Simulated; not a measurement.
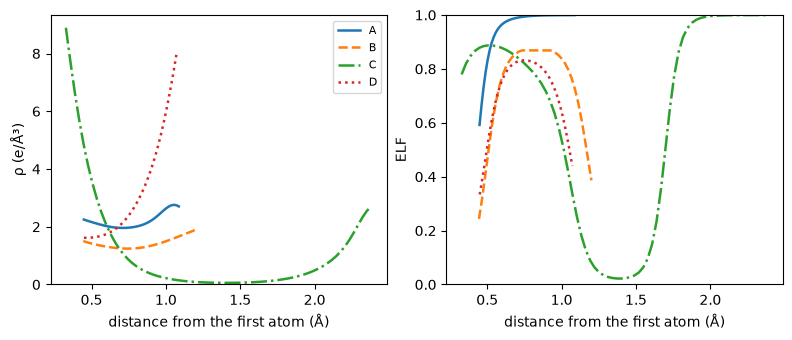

CH3F···CH3Cl (SMILES CF.CCl). Total electron density and electron localisation function along straight lines between neighbouring atoms. The curves leave out the atomic cores.

Geometry: PBE0-D4/def2-TZVP.

All numbers below come from RKS PBE0-D4/def2-TZVPPD.

```xyz
10

C    -0.3073    0.0034   -1.9787
F     0.4139   -0.9685   -1.3098
H     0.3467    0.4853   -2.7083
H    -0.6681    0.7347   -1.2538
H    -1.1485   -0.4718   -2.4872
C     0.3562   -0.0788    1.9758
Cl   -0.6305    1.3590    1.6283
H    -0.1923   -0.7086    2.6721
H     1.2929    0.2496    2.4199
H     0.5369   -0.6042    1.0418
```

Which curve belongs to which contact (C–Cl, C–F, C–H and F–H)? The first atom named is at distance zero.

Curve A: C–H (1.09 Å): the density is about 2.1 e/Å³ at the midpoint; the ELF climbs to about 1 towards the hydrogen, as it does in any bond to H: an ordinary covalent bond to hydrogen. Curve B: C–Cl (1.78 Å): ρ is about 1.3 e/Å³ halfway; the ELF peaks at about 0.85 between the atoms; localised, covalent bonding. Curve C: F2···H10 (2.38 Å): the density falls to about 0.06 e/Å³ on the way; the ELF dips to about 0 between them: a weak contact between the two molecules. Curve D: C–F (1.38 Å): the density is about 2 e/Å³ at the midpoint, with its minimum of 1.6 e/Å³ about 0.5 Å from C; the ELF peaks at about 0.85 between the atoms (a polar covalent bond).

Cost: the PBE0-D4/def2-TZVPPD run behind this (10 atoms in its input) took 1.7 s of wall time on 4 threads of AMD EPYC 9B14. The command was `dft run in.yaml --threads 4 --pin off --events-out ev --progress --plain --max-ram 9574MiB`. The host was shared, so the time is rough. The program was a development build.
